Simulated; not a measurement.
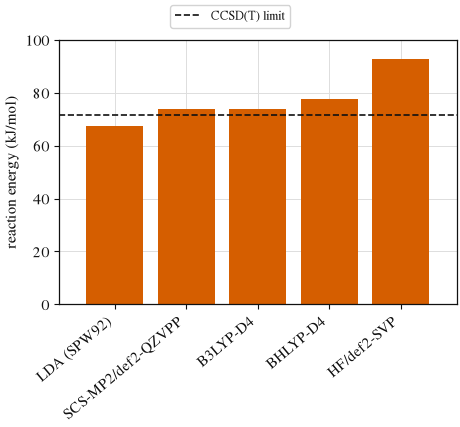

Electronic reaction energy of ZrH₃O₃Cl ([OH][Zr]([OH])([OH])[Cl]) + H₂S (S) → ZrH₄SO₃ ([OH][Zr]([OH])([OH])[SH]) + HCl (Cl) (SMILES in brackets) at several levels (functionals in def2-TZVPP unless a basis is named), isolated molecules at PBE0-D4 triple-zeta geometries, minima by their frequencies, no zero-point or thermal terms. The line is frozen-core CCSD(T) at the basis limit (MP2 extrapolated from triple and quadruple zeta, plus CCSD(T) less MP2 in a smaller set). The distance of SCS-MP2/def2-QZVPP and HF/def2-SVP to the limit includes basis error. Core potentials past Kr.

**Which level comes closest to the line (CCSD(T) limit), and which misses most?**

Closest SCS-MP2/def2-QZVPP (73.8 kJ/mol), against 71.7 kJ/mol; farthest HF/def2-SVP (92.6 kJ/mol).

**Give the values.**

```
             level  kJ/mol  less CCSD(T) limit
       LDA (SPW92)    67.3                −4.4
SCS-MP2/def2-QZVPP    73.8                 2.1
          B3LYP-D4    73.9                 2.2
          BHLYP-D4    77.8                 6.1
       HF/def2-SVP    92.6                20.9
     CCSD(T) limit    71.7                 0.0
```

Known limits of this run: outer-core shells are correlated without core-valence functions, which makes the correlated values less sure.
